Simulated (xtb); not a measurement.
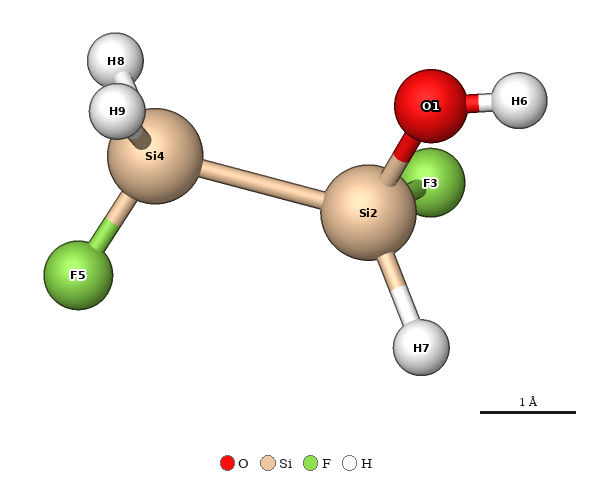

**Figure 1.** The structure as given in the input (ball-and-stick view, seen at a tilt; atoms are numbered from 1 in the order of the input). Bond lengths as drawn: F–Si 1.52 to 1.71 Å, H–O 0.93 Å, H–Si 1.46 to 1.56 Å, O–Si 1.62 Å and Si–Si 2.33 Å.

# Geometry relaxation of Si₂H₄OF₂ (part 1 of 3)

The run: geometry relaxation of Si₂H₄OF₂, SMILES O[SiH](F)[SiH2]F. Method and program: GFN2-xTB (xtb 6.7.1).

Input (coord)
```
$coord
     -2.978680803941     -1.674202860112      0.235308697038  o
     -1.064841773965      0.199630667805     -1.259313489451  si
     -0.147417534982     -1.455542650232     -3.880061268127  f
      2.200756147478      0.532071287650      1.661617284122  si
      3.529687147360      3.036204067175      1.158364319873  f
     -4.422752816597     -2.275910555454     -0.566898940126  h
     -2.482665490750      2.483402483938     -2.448159091714  h
      4.274522699381     -1.476556404738      1.298922149023  h
      1.314493492290      0.567749316883      4.276771473469  h
$end
```

Run on 1 thread of Intel Xeon @ 2.50GHz (Skylake/Cascade Lake), 189 GiB of memory available, shared host.

Run as:
```bash
xtb coord --gfn 2 --ohess crude | tee coord.out
```

Log
```
* xtb version 6.7.1
   ID    Z sym.   atoms
    1    8 o      1
    2   14 si     2, 4
    3    9 f      3, 5
    4    1 h      6-9

           -------------------------------------------------
          |                Calculation Setup                |
           -------------------------------------------------

          program call               : xtb coord --gfn 2 --ohess crude
          coordinate file            : coord
          omp threads                :                     1

           -------------------------------------------------
          |                 G F N 2 - x T B                 |
           -------------------------------------------------

      * Hamiltonian:
        H0-scaling (s, p, d)           1.850000    2.230000    2.230000
        zeta-weighting                 0.500000
      * Dispersion:
        s8                             2.700000
        a1                             0.520000
        a2                             5.000000
        s9                             5.000000
      * Repulsion:
        kExp                           1.500000    1.000000
        rExp                           1.000000
      * Coulomb:
        alpha                          2.000000
        third order                    shell-resolved
        anisotropic                    true
        a3                             3.000000
        a5                             4.000000
        cn-shift                       1.200000
        cn-exp                         4.000000
        max-rad                        5.000000

          ...................................................
          :                      SETUP                      :
          :.................................................:
          :  # basis functions                  36          :
          :  # atomic orbitals                  34          :
          :  # shells                           16          :
          :  # electrons                        32          :
          :  max. iterations                   250          :
          :  Hamiltonian                  GFN2-xTB          :
          :  restarted?                      false          :
          :  GBSA solvation                  false          :
          :  PC potential                    false          :
          :  electronic temp.          300.0000000     K    :
          :  accuracy                    1.0000000          :
          :  -> integral cutoff          0.2500000E+02      :
          :  -> integral neglect         0.1000000E-07      :
          :  -> SCF convergence          0.1000000E-05 Eh   :
          :  -> wf. convergence          0.1000000E-03 e    :
          :  Broyden damping             0.4000000          :
          :  net charge                          0          :
          :  unpaired electrons                  0          :
          ...................................................

 iter      E             dE          RMSdq      gap      omega  full diag
   1    -19.2271737 -0.192272E+02  0.733E+00    4.77       0.0  T
   2    -19.2802323 -0.530585E-01  0.436E+00    4.41       1.0  T
   3    -19.2851380 -0.490573E-02  0.226E+00    4.51       1.0  T
   4    -19.2855659 -0.427913E-03  0.111E+00    4.52       1.0  T
   5    -19.2847573  0.808633E-03  0.511E-01    4.52       1.0  T
   6    -19.2861076 -0.135028E-02  0.189E-01    4.52       1.0  T
   7    -19.2860989  0.863348E-05  0.107E-01    4.51       1.0  T
   8    -19.2861297 -0.307644E-04  0.291E-02    4.51       1.1  T
   9    -19.2861308 -0.114129E-05  0.126E-02    4.51       2.6  T
  10    -19.2861309 -0.486559E-07  0.537E-03    4.51       6.2  T
  11    -19.2861310 -0.847377E-07  0.160E-03    4.51      20.9  T
  12    -19.2861310 -0.463827E-08  0.502E-04    4.51      66.4  T
  13    -19.2861310 -0.243471E-09  0.155E-04    4.51     215.4  T

   *** convergence criteria satisfied after 13 iterations ***

         #    Occupation            Energy/Eh            Energy/eV
      -------------------------------------------------------------
         1        2.0000           -0.8805100             -23.9599
       ...           ...                  ...                  ...
        10        2.0000           -0.5038710             -13.7110
        11        2.0000           -0.4981042             -13.5541
        12        2.0000           -0.4838219             -13.1655
        13        2.0000           -0.4742076             -12.9038
        14        2.0000           -0.4583803             -12.4732
        15        2.0000           -0.4332244             -11.7886
        16        2.0000           -0.3843426             -10.4585 (HOMO)
        17                         -0.2184540              -5.9444 (LUMO)
        18                         -0.2065202              -5.6197
        19                         -0.1810531              -4.9267
        20                         -0.1320574              -3.5935
        21                         -0.1192907              -3.2461
       ...                                ...                  ...
        34                          1.1263935              30.6507
      -------------------------------------------------------------
                  HL-Gap            0.1658886 Eh            4.5141 eV
             Fermi-level           -0.3013983 Eh           -8.2015 eV

 SCC (total)                   0 d,  0 h,  0 min,  0.015 sec
 SCC setup                      ...        0 min,  0.000 sec (  0.858%)
 Dispersion                     ...        0 min,  0.000 sec (  0.310%)
 classical contributions        ...        0 min,  0.000 sec (  0.142%)
 integral evaluation            ...        0 min,  0.002 sec ( 14.279%)
 iterations                     ...        0 min,  0.009 sec ( 57.128%)
 molecular gradient             ...        0 min,  0.004 sec ( 25.799%)
 printout                       ...        0 min,  0.000 sec (  1.354%)

         :::::::::::::::::::::::::::::::::::::::::::::::::::::
         ::                     SUMMARY                     ::
         :::::::::::::::::::::::::::::::::::::::::::::::::::::
         :: total energy             -19.196118341342 Eh    ::
         :: gradient norm              0.122967866202 Eh/a0 ::
         :: HOMO-LUMO gap              4.514057953378 eV    ::
         ::.................................................::
         :: SCC energy               -19.286125251140 Eh    ::
         :: -> isotropic ES            0.069318420494 Eh    ::
         :: -> anisotropic ES         -0.000417923294 Eh    ::
         :: -> anisotropic XC         -0.002210670668 Eh    ::
         :: -> dispersion             -0.005122052335 Eh    ::
         :: repulsion energy           0.090006909798 Eh    ::
         :: add. restraining           0.000000000000 Eh    ::
         :: total charge              -0.000000000000 e     ::
         :::::::::::::::::::::::::::::::::::::::::::::::::::::

      -----------------------------------------------------------
     |                   =====================                   |
     |                        A N C O P T                        |
     |                   =====================                   |
     |               Approximate Normal Coordinate               |
     |                Rational Function Optimizer                |
      -----------------------------------------------------------
      -----------------------------------------------------------
     |                   =====================                   |
     |                        A N C O P T                        |
     |                   =====================                   |
     |               Approximate Normal Coordinate               |
     |                Rational Function Optimizer                |
      -----------------------------------------------------------

          ...................................................
          :                      SETUP                      :
          :.................................................:
          :   optimization level             crude          :
          :   max. optcycles                   200          :
          :   ANC micro-cycles                  20          :
          :   degrees of freedom                21          :
          :.................................................:
          :   RF solver                   davidson          :
          :   write xtbopt.log                true          :
          :   linear?                        false          :
          :   energy convergence         0.5000000E-03 Eh   :
          :   grad. convergence          0.1000000E-01 Eh/α :
          :   maxmium RF displ.          1.0000000          :
          :   Hlow (freq-cutoff)         0.1000000E-01      :
          :   Hmax (freq-cutoff)         5.0000000          :
          :   S6 in model hess.         20.0000000          :
          ...................................................

generating ANC from exact Hessian ...
Using Lindh-Hessian (1995)
 Shifting diagonal of input Hessian by    9.6457966954613655E-003
 Lowest  eigenvalues of input Hessian
    0.000000    0.000000    0.000000    0.000000    0.000000    0.000000
    0.010000    0.011032    0.011415    0.014084    0.015949    0.019097
    0.029185    0.035680    0.044799    0.059411    0.076935    0.108303
 Highest eigenvalues
    0.393547    0.567112    1.049677    1.266032    1.830809    2.055337

........................................................................
.............................. CYCLE    1 ..............................
........................................................................

 iter      E             dE          RMSdq      gap      omega  full diag
   1    -19.2861310 -0.192861E+02  0.546E-05    4.51       0.0  T
   2    -19.2861310 -0.661515E-11  0.173E-05    4.51    1931.8  T
   3    -19.2861310 -0.153122E-11  0.148E-05    4.51    2248.9  T
     SCC iter.                  ...        0 min,  0.003 sec
     gradient                   ...        0 min,  0.004 sec
 * total energy  :   -19.1961183 Eh     change       -0.2743761E-10 Eh
   gradient norm :     0.1229680 Eh/α   predicted     0.0000000E+00 (-100.00%)
   displ. norm   :     0.2642884 α      lambda       -0.1551082E-01
   maximum displ.:     0.1161062 α      in ANC's #9, #12, #11, ...

........................................................................
.............................. CYCLE    2 ..............................
........................................................................

 iter      E             dE          RMSdq      gap      omega  full diag
   1    -19.2978445 -0.192978E+02  0.731E-01    4.56       0.0  T
   2    -19.2980790 -0.234500E-03  0.544E-01    4.56       1.0  T
   3    -19.2981005 -0.214889E-04  0.281E-01    4.56       1.0  T
   4    -19.2980574  0.430902E-04  0.180E-01    4.56       1.0  T
   5    -19.2981241 -0.667389E-04  0.458E-02    4.56       1.0  T
   6    -19.2981250 -0.852254E-06  0.187E-02    4.56       1.8  T
   7    -19.2981251 -0.120515E-06  0.385E-03    4.56       8.7  T
   8    -19.2981251 -0.538847E-08  0.125E-03    4.56      26.6  T
   9    -19.2981251 -0.419885E-09  0.386E-04    4.56      86.3  T
  10    -19.2981251 -0.646274E-10  0.132E-04    4.56     251.9  T
     SCC iter.                  ...        0 min,  0.010 sec
     gradient                   ...        0 min,  0.005 sec
 * total energy  :   -19.2061049 Eh     change       -0.9986582E-02 Eh
   gradient norm :     0.0669759 Eh/α   predicted    -0.8297111E-02 ( -16.92%)
   displ. norm   :     0.2410299 α      lambda       -0.9845322E-02
   maximum displ.:     0.1068476 α      in ANC's #15, #6, #8, ...

........................................................................
.............................. CYCLE    3 ..............................
........................................................................

 iter      E             dE          RMSdq      gap      omega  full diag
   1    -19.3009000 -0.193009E+02  0.952E-01    4.53       0.0  T
   2    -19.3011813 -0.281296E-03  0.627E-01    4.55       1.0  T
   3    -19.3012211 -0.398667E-04  0.334E-01    4.55       1.0  T
   4    -19.3011892  0.319543E-04  0.121E-01    4.56       1.0  T
   5    -19.3012314 -0.422124E-04  0.328E-02    4.55       1.0  T
   6    -19.3012320 -0.602859E-06  0.191E-02    4.55       1.7  T
   7    -19.3012323 -0.337034E-06  0.424E-03    4.55       7.9  T
   8    -19.3012323 -0.441412E-08  0.127E-03    4.55      26.2  T
   9    -19.3012323 -0.134811E-08  0.516E-04    4.55      64.6  T
  10    -19.3012323 -0.148770E-09  0.151E-04    4.55     221.0  T
     SCC iter.                  ...        0 min,  0.015 sec
     gradient                   ...        0 min,  0.009 sec
 * total energy  :   -19.2083433 Eh     change       -0.2238424E-02 Eh
   gradient norm :     0.0466191 Eh/α   predicted    -0.5208639E-02 ( 132.69%)
   displ. norm   :     0.1154093 α      lambda       -0.3496607E-02
   maximum displ.:     0.0532650 α      in ANC's #6, #15, #16, ...
```

Cost: the xtb run behind this (9 atoms in its input) took 0.92 s on one thread of Intel Xeon at 2.5 GHz (Skylake/Cascade Lake). The machine was shared with other jobs.
